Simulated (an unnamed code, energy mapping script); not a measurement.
# MnSb in the zinc-blende structure: energy mapping under PBE+U (1 eV), part 2 of 3

How strongly do the moments of MnSb in the zinc-blende structure couple under PBE+U (1 eV)? The plan is to run several orders and fit a Heisenberg model.

PBE with U = 1 eV on Mn d, ortho-atomic projectors; plane waves, U on orthogonalised atomic orbitals unless named otherwise, collinear spin, no spin–orbit coupling.

So far. Step 4 (Parallel start in cell A (4 atoms)): The run ends ferromagnetic.

## (5) Order 2: compensated +−, cell A of 4 atoms

This order reverses 6 of the 12 neighbours at 4.44 Å and 6 of the 6 neighbours at 6.28 Å, counted for an average magnetic atom.

Input file input.yaml:

```yaml
crystal:
  lattice:
    - [0.0, -3.139640117, -3.139640117]
    - [-3.139640117, 0.0, -3.139640117]
    - [3.139640117, 3.139640117, -6.279280234]
  atoms:
    - { symbol: Mn, position: [0.5, 0.5, 0.5], spin: 3.5 }
    - { symbol: Mn, position: [0.0, 0.0, 0.0], spin: -3.5 }
    - { symbol: Sb, position: [0.125, 0.125, 0.625] }
    - { symbol: Sb, position: [0.625, 0.625, 0.125] }
magnetization:
  spin_polarized: true
kpoints:
  mp_grid: { grid: [11, 11, 11] }
hamiltonian:
  xc: pbe
  hubbard:
    sites:
      - { species: Mn, l: d, u_eff: 1.0 }
      - { site: 0, l: d, u_eff: 1.0, starting_ns: [{ spin: up, occupation_matrix: mn1_major }, { spin: down, occupation_matrix: mn1_minor }] }
      - { site: 1, l: d, u_eff: 1.0, starting_ns: [{ spin: up, occupation_matrix: mn1_minor }, { spin: down, occupation_matrix: mn1_major }] }
    projectors: ortho-atomic
    occupation_matrices:
      mn1_major:
        matrix:
          - [0.988, 0.0, 0.0, 0.0, 0.0]
          - [0.0, 0.962, 0.0, 0.0, 0.0]
          - [0.0, 0.0, 0.962, 0.0, 0.0]
          - [0.0, 0.0, 0.0, 0.988, 0.0]
          - [0.0, 0.0, 0.0, 0.0, 0.962]
      mn1_minor:
        matrix:
          - [0.048, 0.0, 0.0, 0.0, 0.0]
          - [0.0, 0.166, 0.0, 0.0, 0.0]
          - [0.0, 0.0, 0.166, 0.0, 0.0]
          - [0.0, 0.0, 0.0, 0.048, 0.0]
          - [0.0, 0.0, 0.0, 0.0, 0.166]
scf:
  occupations: { method: fermi_dirac, width: 0.1 }
output:
  eigenvalues: true
  write_density: true
  write_potential: true
  elf: true
  volumetric_format: npy
```

The run is started by

```console
> dft run input.yaml --threads 4 --pin off --max-ram 8192MiB --backend cpu --events-out ev --progress --plain --runs-dir out
```

Numbers of over 12 decimals in the logs are rounded to 6 here.

The log of the run:

```text
[...]
Crystal: 4 atoms, lattice volume = 123.794 Å³
Basis set: ecut = 420 eV, 2437 PW (Γ)
Bands: 41, of which v1, the nominal top of the filled ones, is band 30 counted from 1 (29 counted from 0)
Symmetry: 6 space group operations
[...]
k-points: 146 of 1331 (time reversal used)
[...]
Starting moments: Σ|m| = 7 μB on 2 of 4 sites
Starting magnetic order: antiferromagnet; a translation exchanges its spin sublattices: spin-degenerate at every k-point
[...]
SCF iter   1: F=—  HF=-20763.425589 eV  |F-HF|=—  |Δ(HF+E_count)|=         —  Δρ=3.45e-2 (↑3.45e-2 ↓3.45e-2)  dr2=4.21e0  dr2_m=4.67e-1  M=0.000 μB ∫|m|=7.968 μB  β_m=1.00  ethr=3.10e-3  ⟨swp⟩=6.5  Hψ=24037  notcnv=0  defer=41
[...]
SCF iter  15: F=-20763.870899 eV  HF=-20763.870899 eV  |F-HF|=5.97e-10  |Δ(HF+E_count)|=   1.52e-7  Δρ=4.57e-7 (↑4.57e-7 ↓4.57e-7)  dr2=7.21e-10  dr2_m=2.26e-11  M=0.000 μB ∫|m|=9.149 μB  ethr=7.65e-11  ⟨swp⟩=1.0  Hψ=16868  notcnv=0
SCF 1 converged in 15 iterations: F = -20763.870899 eV  dr2 = 7.21e-10
[...]
SCF converged after 15 iterations
[...]
Magnetization: 0.0000 μB (30.0000 up, 30.0000 down)
Absolute magnetization: 9.1591 μB (∫|ρ↑−ρ↓|, with the PAW one-centre terms)
[...]
Per-site moments (μB) at R_I (Å): [(3.986391, 1.121591), (-3.986391, 1.121591), (-0.154541, 1.121591), (0.154541, 1.121591)]
Free energy (F): -20763.870899 eV
[...]
Internal energy: -20763.754668 eV  (E = F + TS)
E sigma→0 (E₀):  -20763.812783 eV
Entropy (-TS):   -0.116231 eV (-29.058 meV/atom)
Fermi energy:    6.656414 eV
[...]
--- Specified on-site occupations, and those of the state reported ---
  electrons in the specified blocks: 10.9120 specified, 10.9795 found
[...]
--- Band table (eV; the first three rows and the last of 292) ---
  k-point 0 ↑: bands = [... 26 lower, 5.8927, 5.8927, 6.7881, 7.8610, 7.8610, 8.6373, 8.6373, 9.8782, ... 7 higher]
  k-point 1 ↑: bands = [... 26 lower, 5.8902, 5.8902, 6.7528, 7.8631, 7.8631, 8.6453, 8.6453, 9.6512, ... 7 higher]
  k-point 2 ↑: bands = [... 26 lower, 5.8836, 5.8836, 6.6481, 7.8686, 7.8686, 8.6678, 8.6678, 9.3242, ... 7 higher]
  k-point 145 ↓: bands = [... 26 lower, 4.0879, 4.8412, 5.5884, 6.1673, 6.2972, 7.8046, 8.1850, 8.5109, ... 7 higher]
Occupation matrices written to <dir>
```

Wall time 42 s (4 threads of Arm Neoverse V1, shared host); peak memory 1.2 GiB.

Spin moment in the sphere by atom:

```tsv
atom	spin moment in the sphere (μB)
Mn1	3.99
Mn2	-3.99
Sb3	-0.15
Sb4	0.15
```

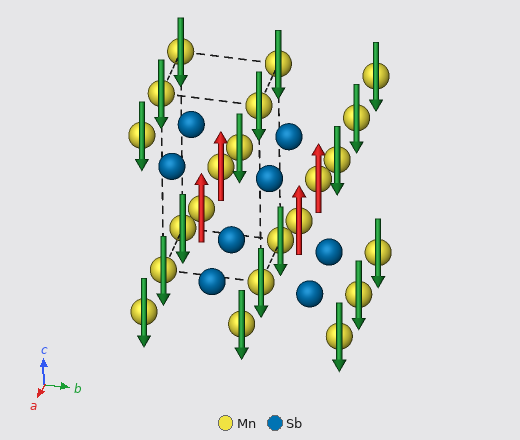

Spin moment in the sphere as arrows, the longest 3.99 μB. Up and down stand for the sign. Arrows give size and sign along the axis of quantisation, drawn up and down the page. The two directions have two colours. 2×2×1 cells are drawn. Some periodic images of atoms are drawn too.

The run ends antiferromagnetic, 181.51 meV a magnetic atom above the parallel order of its cell (energies taken at zero occupation width, not the printed F).

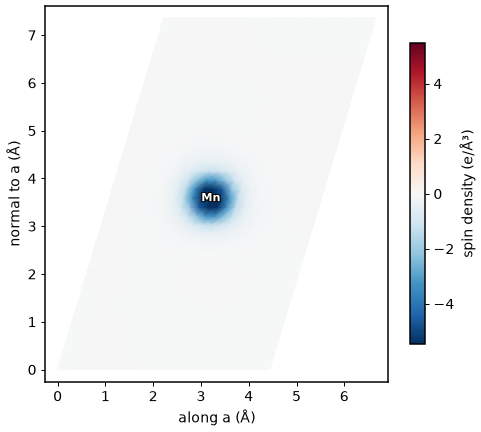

Spin density in the ac plane at fractional y = 0.000, with atoms of Mn within 0.2 Å of it. The map starts off the cell's origin, so that atoms lie inside it.

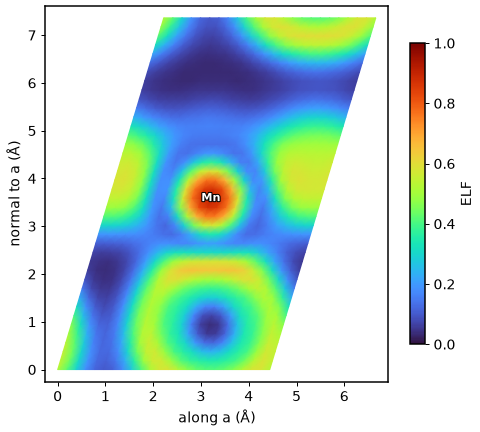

ELF in the ac plane at fractional y = 0.000, with atoms of Mn within 0.2 Å of it. It is the smooth field of the valence electrons, not physical close to the nuclei. The map starts off the cell's origin, so that atoms lie inside it.

## (6) Run 3 (parallel; cell B, 4 atoms)

The parallel order again, as the reference for this cell.

This run holds the same structure in another cell (c 7.691 → 6.279 Å, α 73.2 → 90.0°, β 73.2 → 90.0°, γ 60.0 → 90.0°).

Input file input.yaml:

```yaml
crystal:
  lattice:
    - [0.0, -3.139640117, -3.139640117]
    - [0.0, 3.139640117, -3.139640117]
    - [6.279280234, 0.0, 0.0]
  atoms:
    - { symbol: Mn, position: [0.5, 0.5, 0.5], spin: 3.5 }
    - { symbol: Mn, position: [0.0, 0.0, 0.0], spin: 3.5 }
    - { symbol: Sb, position: [0.0, 0.5, 0.75] }
    - { symbol: Sb, position: [0.5, 0.0, 0.25] }
magnetization:
  spin_polarized: true
kpoints:
  mp_grid: { grid: [9, 9, 7] }
hamiltonian:
  xc: pbe
  hubbard:
    sites:
      - { species: Mn, l: d, u_eff: 1.0 }
      - { site: 0, l: d, u_eff: 1.0, starting_ns: [{ spin: up, occupation_matrix: mn1_major }, { spin: down, occupation_matrix: mn1_minor }] }
      - { site: 1, l: d, u_eff: 1.0, starting_ns: [{ spin: up, occupation_matrix: mn1_major }, { spin: down, occupation_matrix: mn1_minor }] }
    projectors: ortho-atomic
    occupation_matrices:
      mn1_major:
        matrix:
          - [0.988, 0.0, 0.0, 0.0, 0.0]
          - [0.0, 0.962, 0.0, 0.0, 0.0]
          - [0.0, 0.0, 0.962, 0.0, 0.0]
          - [0.0, 0.0, 0.0, 0.988, 0.0]
          - [0.0, 0.0, 0.0, 0.0, 0.962]
      mn1_minor:
        matrix:
          - [0.048, 0.0, 0.0, 0.0, 0.0]
          - [0.0, 0.166, 0.0, 0.0, 0.0]
          - [0.0, 0.0, 0.166, 0.0, 0.0]
          - [0.0, 0.0, 0.0, 0.048, 0.0]
          - [0.0, 0.0, 0.0, 0.0, 0.166]
scf:
  occupations: { method: fermi_dirac, width: 0.1 }
output:
  eigenvalues: true
```

The log of the run:

```text
[...]
Crystal: 4 atoms, lattice volume = 123.794 Å³
Basis set: ecut = 420 eV, 2477 PW (Γ)
Bands: 41, of which v1, the nominal top of the filled ones, is band 30 counted from 1 (29 counted from 0)
Symmetry: 16 space group operations
[...]
k-points: 60 of 567 (time reversal used)
[...]
Starting moments: Σ|m| = 7 μB on 2 of 4 sites
[...]
k-point 0 ↑: bands = [... 26 lower, 3.4989, 3.4990, 3.5689, 3.7988, 4.2192, 6.1229, 6.1229, 9.0402, ... 7 higher]
  k-point 1 ↑: bands = [... 26 lower, 3.4917, 3.5025, 3.5654, 3.6492, 4.5439, 6.2327, 6.2327, 8.4090, ... 7 higher]
  k-point 2 ↑: bands = [... 26 lower, 3.4736, 3.5121, 3.5134, 3.5557, 5.1618, 6.5422, 6.5422, 7.5526, ... 7 higher]
  k-point 59 ↓: bands = [... 26 lower, 7.5633, 7.5740, 7.9883, 8.0038, 8.3550, 8.3851, 8.4900, 8.5125, ... 7 higher]
Occupation matrices written to <dir>
[key lines of the parts left out:]
SCF converged after 15 iterations
Magnetization: 7.9993 μB (33.9996 up, 26.0004 down)
Free energy (F): -20764.202357 eV
Fermi energy:    6.856398 eV
```

Run time: 27 s. Hardware: 4 threads; peak memory 0.76 GiB; 1.8 min of CPU time.

The run ends ferromagnetic. For each magnetic atom its energy differs from the parallel run of the first cell by -0.42 meV, an error that one common reference would have brought in.

## (7) Compensated +− start in cell B (4 atoms)

This order reverses 8 of the 12 neighbours at 4.44 Å and 0 of the 6 neighbours at 6.28 Å, counted for an average magnetic atom.

input.yaml, as its differences from that of step 6:

```diff
@@ -7,3 +7,3 @@
     - { symbol: Mn, position: [0.5, 0.5, 0.5], spin: 3.5 }
-    - { symbol: Mn, position: [0.0, 0.0, 0.0], spin: 3.5 }
+    - { symbol: Mn, position: [0.0, 0.0, 0.0], spin: -3.5 }
     - { symbol: Sb, position: [0.0, 0.5, 0.75] }
@@ -20,3 +20,3 @@
       - { site: 0, l: d, u_eff: 1.0, starting_ns: [{ spin: up, occupation_matrix: mn1_major }, { spin: down, occupation_matrix: mn1_minor }] }
-      - { site: 1, l: d, u_eff: 1.0, starting_ns: [{ spin: up, occupation_matrix: mn1_major }, { spin: down, occupation_matrix: mn1_minor }] }
+      - { site: 1, l: d, u_eff: 1.0, starting_ns: [{ spin: up, occupation_matrix: mn1_minor }, { spin: down, occupation_matrix: mn1_major }] }
     projectors: ortho-atomic
```

The log of the run:

```text
[...]
Crystal: 4 atoms, lattice volume = 123.794 Å³
Basis set: ecut = 420 eV, 2477 PW (Γ)
Bands: 41, of which v1, the nominal top of the filled ones, is band 30 counted from 1 (29 counted from 0)
Symmetry: 8 space group operations
[...]
k-points: 60 of 567 (time reversal used)
[...]
Starting moments: Σ|m| = 7 μB on 2 of 4 sites
[...]
k-point 0 ↑: bands = [... 26 lower, 5.6416, 5.6416, 6.5868, 7.0838, 7.0838, 8.1008, 8.4454, 9.6459, ... 7 higher]
  k-point 1 ↑: bands = [... 26 lower, 5.6510, 5.6510, 6.5264, 7.1252, 7.1252, 8.1389, 8.4453, 9.2901, ... 7 higher]
  k-point 2 ↑: bands = [... 26 lower, 5.6714, 5.6714, 6.3645, 7.2333, 7.2333, 8.2497, 8.4449, 8.9700, ... 7 higher]
  k-point 59 ↓: bands = [... 26 lower, 4.1412, 4.9109, 5.2839, 5.6284, 5.7453, 8.0305, 8.0383, 8.2868, ... 7 higher]
Occupation matrices written to <dir>
[key lines of the parts left out:]
SCF converged after 13 iterations
Magnetization: -0.0000 μB (30.0000 up, 30.0000 down)
Free energy (F): -20763.757729 eV
Fermi energy:    6.614907 eV
```

Run time: 22 s. Hardware: 4 threads; peak memory 0.78 GiB.

The run ends antiferromagnetic, 238.57 meV a magnetic atom above the parallel order of its cell (energies taken at zero occupation width, not the printed F).

## (8) Order 5: parallel, cell C of 6 atoms

A new cell needs its own zero of energy.

Input file input.yaml:

```yaml
crystal:
  lattice:
    - [0.0, -3.139640117, -3.139640117]
    - [-6.279280234, 0.0, 0.0]
    - [3.139640117, 6.279280234, -3.139640117]
  atoms:
    - { symbol: Mn, position: [0.666666667, 0.666666667, 0.333333333], spin: 3.5 }
    - { symbol: Mn, position: [0.333333333, 0.333333333, 0.666666667], spin: 3.5 }
    - { symbol: Mn, position: [0.0, 0.0, 0.0], spin: 3.5 }
    - { symbol: Sb, position: [0.166666667, 0.416666667, 0.333333333] }
    - { symbol: Sb, position: [0.833333333, 0.083333333, 0.666666667] }
    - { symbol: Sb, position: [0.5, 0.75, 0.0] }
magnetization:
  spin_polarized: true
kpoints:
  mp_grid: { grid: [10, 10, 10] }
hamiltonian:
  xc: pbe
  hubbard:
    sites:
      - { species: Mn, l: d, u_eff: 1.0 }
      - { site: 0, l: d, u_eff: 1.0, starting_ns: [{ spin: up, occupation_matrix: mn1_major }, { spin: down, occupation_matrix: mn1_minor }] }
      - { site: 1, l: d, u_eff: 1.0, starting_ns: [{ spin: up, occupation_matrix: mn1_major }, { spin: down, occupation_matrix: mn1_minor }] }
      - { site: 2, l: d, u_eff: 1.0, starting_ns: [{ spin: up, occupation_matrix: mn1_major }, { spin: down, occupation_matrix: mn1_minor }] }
    projectors: ortho-atomic
    occupation_matrices:
      mn1_major:
        matrix:
          - [0.988, 0.0, 0.0, 0.0, 0.0]
          - [0.0, 0.962, 0.0, 0.0, 0.0]
          - [0.0, 0.0, 0.962, 0.0, 0.0]
          - [0.0, 0.0, 0.0, 0.988, 0.0]
          - [0.0, 0.0, 0.0, 0.0, 0.962]
      mn1_minor:
        matrix:
          - [0.048, 0.0, 0.0, 0.0, 0.0]
          - [0.0, 0.166, 0.0, 0.0, 0.0]
          - [0.0, 0.0, 0.166, 0.0, 0.0]
          - [0.0, 0.0, 0.0, 0.048, 0.0]
          - [0.0, 0.0, 0.0, 0.0, 0.166]
scf:
  occupations: { method: fermi_dirac, width: 0.1 }
output:
  eigenvalues: true
```

The log of the run:

```text
[...]
Crystal: 6 atoms, lattice volume = 185.691 Å³
Basis set: ecut = 420 eV, 3635 PW (Γ)
Bands: 61, of which v1, the nominal top of the filled ones, is band 45 counted from 1 (44 counted from 0)
Symmetry: 12 space group operations
[...]
k-points: 171 of 1000 (time reversal used)
[...]
Starting moments: Σ|m| = 10.5 μB on 3 of 6 sites
[...]
k-point 0 ↑: bands = [... 41 lower, 3.5389, 3.5389, 3.6096, 3.6096, 4.2655, 4.2655, 5.2189, 5.2189, ... 12 higher]
  k-point 1 ↑: bands = [... 41 lower, 3.5214, 3.5539, 3.6080, 3.8017, 4.1188, 4.4648, 5.2095, 5.3798, ... 12 higher]
  k-point 2 ↑: bands = [... 41 lower, 3.5040, 3.5647, 3.6154, 3.9941, 4.0109, 4.7426, 5.3745, 5.6617, ... 12 higher]
  k-point 170 ↓: bands = [... 41 lower, 7.9489, 7.9788, 8.1888, 8.2391, 8.2725, 8.2800, 8.3904, 8.4669, ... 12 higher]
Occupation matrices written to <dir>
[key lines of the parts left out:]
SCF converged after 15 iterations
Magnetization: 11.9990 μB (50.9995 up, 39.0005 down)
Free energy (F): -31146.303413 eV
Fermi energy:    6.851759 eV
```

The job ended after 2.4 min (4 threads; peak memory 2.9 GiB; 9.5 min of CPU time).

The run ends ferromagnetic. For each magnetic atom its energy differs from the parallel run of the first cell by -0.14 meV, an error that one common reference would have brought in.

## (9) Run 6 (uncompensated ++−; cell C, 6 atoms)

This order reverses 6.67 of the 12 neighbours at 4.44 Å and 2.67 of the 6 neighbours at 6.28 Å, counted for an average magnetic atom.

input.yaml, as its differences from that of step 8:

```diff
@@ -8,3 +8,3 @@
     - { symbol: Mn, position: [0.333333333, 0.333333333, 0.666666667], spin: 3.5 }
-    - { symbol: Mn, position: [0.0, 0.0, 0.0], spin: 3.5 }
+    - { symbol: Mn, position: [0.0, 0.0, 0.0], spin: -3.5 }
     - { symbol: Sb, position: [0.166666667, 0.416666667, 0.333333333] }
@@ -23,3 +23,3 @@
       - { site: 1, l: d, u_eff: 1.0, starting_ns: [{ spin: up, occupation_matrix: mn1_major }, { spin: down, occupation_matrix: mn1_minor }] }
-      - { site: 2, l: d, u_eff: 1.0, starting_ns: [{ spin: up, occupation_matrix: mn1_major }, { spin: down, occupation_matrix: mn1_minor }] }
+      - { site: 2, l: d, u_eff: 1.0, starting_ns: [{ spin: up, occupation_matrix: mn1_minor }, { spin: down, occupation_matrix: mn1_major }] }
     projectors: ortho-atomic
```

The log of the run:

```text
[...]
Crystal: 6 atoms, lattice volume = 185.691 Å³
Basis set: ecut = 420 eV, 3635 PW (Γ)
Bands: 61, of which v1, the nominal top of the filled ones, is band 45 counted from 1 (44 counted from 0)
Symmetry: 4 space group operations
[...]
k-points: 171 of 1000 (time reversal used)
[...]
Starting moments: Σ|m| = 10.5 μB on 3 of 6 sites
[...]
k-point 0 ↑: bands = [... 41 lower, 4.3218, 4.8498, 5.3296, 6.0611, 6.7173, 7.1949, 7.2982, 7.8083, ... 12 higher]
  k-point 1 ↑: bands = [... 41 lower, 4.3812, 4.9434, 5.3816, 6.0293, 6.7401, 7.1926, 7.2371, 7.8064, ... 12 higher]
  k-point 2 ↑: bands = [... 41 lower, 4.5286, 5.2123, 5.5244, 5.9551, 6.7904, 7.0583, 7.1872, 7.8014, ... 12 higher]
  k-point 170 ↓: bands = [... 41 lower, 5.9687, 6.0895, 6.4286, 7.8766, 7.9135, 8.1483, 8.2552, 8.2902, ... 12 higher]
Occupation matrices written to <dir>
[key lines of the parts left out:]
SCF converged after 17 iterations
Magnetization: 2.9260 μB (46.4630 up, 43.5370 down)
Free energy (F): -31145.742711 eV
Fermi energy:    6.644152 eV
```

Wall time 3.3 min (4 threads); peak memory 3 GiB; 13 min of CPU time.

The run ends ferrimagnetic, 199.04 meV a magnetic atom above the parallel order of its cell (energies taken at zero occupation width, not the printed F).

## (10) Parallel start in cell D (6 atoms)

The parallel order again, as the reference for this cell.

This run holds the same structure in another cell (b 6.279 → 4.440 Å, c 7.691 → 9.928 Å, α 114.1 → 102.9°, β 106.8 → 102.9°).

Input file input.yaml:

```yaml
crystal:
  lattice:
    - [0.0, 3.139640117, 3.139640117]
    - [0.0, 3.139640117, -3.139640117]
    - [-9.418920351, -3.139640117, 0.0]
  atoms:
    - { symbol: Mn, position: [0.0, 0.0, 0.0], spin: 3.5 }
    - { symbol: Mn, position: [0.333333333, 0.333333333, 0.666666667], spin: 3.5 }
    - { symbol: Mn, position: [0.666666667, 0.666666667, 0.333333333], spin: 3.5 }
    - { symbol: Sb, position: [0.416666667, 0.916666667, 0.833333333] }
    - { symbol: Sb, position: [0.75, 0.25, 0.5] }
    - { symbol: Sb, position: [0.083333333, 0.583333333, 0.166666667] }
magnetization:
  spin_polarized: true
kpoints:
  mp_grid: { grid: [10, 10, 10] }
hamiltonian:
  xc: pbe
  hubbard:
    sites:
      - { species: Mn, l: d, u_eff: 1.0 }
      - { site: 0, l: d, u_eff: 1.0, starting_ns: [{ spin: up, occupation_matrix: mn1_major }, { spin: down, occupation_matrix: mn1_minor }] }
      - { site: 1, l: d, u_eff: 1.0, starting_ns: [{ spin: up, occupation_matrix: mn1_major }, { spin: down, occupation_matrix: mn1_minor }] }
      - { site: 2, l: d, u_eff: 1.0, starting_ns: [{ spin: up, occupation_matrix: mn1_major }, { spin: down, occupation_matrix: mn1_minor }] }
    projectors: ortho-atomic
    occupation_matrices:
      mn1_major:
        matrix:
          - [0.988, 0.0, 0.0, 0.0, 0.0]
          - [0.0, 0.962, 0.0, 0.0, 0.0]
          - [0.0, 0.0, 0.962, 0.0, 0.0]
          - [0.0, 0.0, 0.0, 0.988, 0.0]
          - [0.0, 0.0, 0.0, 0.0, 0.962]
      mn1_minor:
        matrix:
          - [0.048, 0.0, 0.0, 0.0, 0.0]
          - [0.0, 0.166, 0.0, 0.0, 0.0]
          - [0.0, 0.0, 0.166, 0.0, 0.0]
          - [0.0, 0.0, 0.0, 0.048, 0.0]
          - [0.0, 0.0, 0.0, 0.0, 0.166]
scf:
  occupations: { method: fermi_dirac, width: 0.1 }
output:
  eigenvalues: true
```

The log of the run:

```text
[...]
Crystal: 6 atoms, lattice volume = 185.691 Å³
Basis set: ecut = 420 eV, 3679 PW (Γ)
Bands: 61, of which v1, the nominal top of the filled ones, is band 45 counted from 1 (44 counted from 0)
Symmetry: 24 space group operations
[...]
k-points: 102 of 1000 (time reversal used)
[...]
Starting moments: Σ|m| = 10.5 μB on 3 of 6 sites
[...]
k-point 0 ↑: bands = [... 41 lower, 3.4984, 3.4987, 3.5510, 3.5510, 5.3995, 5.3995, 6.6821, 6.6821, ... 12 higher]
  k-point 1 ↑: bands = [... 41 lower, 3.4995, 3.5258, 3.5443, 3.5570, 5.0700, 5.7506, 6.4906, 6.4906, ... 12 higher]
  k-point 2 ↑: bands = [... 41 lower, 3.5017, 3.5372, 3.5619, 3.5835, 4.7699, 6.1172, 6.3346, 6.3346, ... 12 higher]
  k-point 101 ↓: bands = [... 41 lower, 7.5365, 7.9761, 8.0274, 8.0596, 8.3951, 8.3959, 8.3999, 8.4076, ... 12 higher]
Occupation matrices written to <dir>
[key lines of the parts left out:]
SCF converged after 15 iterations
Magnetization: 11.9990 μB (50.9995 up, 39.0005 down)
Free energy (F): -31146.303614 eV
Fermi energy:    6.851584 eV
```

Elapsed: 98 s, on 4 threads; peak memory 1.9 GiB.

The run ends ferromagnetic. For each magnetic atom its energy differs from the parallel run of the first cell by -0.23 meV, an error that one common reference would have brought in.

[end of part 2 of 3]

[Logs and program files are shortened in this print: banners, set-up blocks, solver, clock and traceback lines can be left out without a mark of their own.]

[Logs are printed without paths, hosts, clocks, repeated set-up lines and the standing remarks that a program may print on its own settings, such as how far it seeks lower states.]

[Hosts, paths, dates, database ids (printed as entryN), source tags and the programs' standing remarks are cut or masked in the printed files.]

[Where a cell is said to come from a database of computed structures, the database is the Materials Project.]
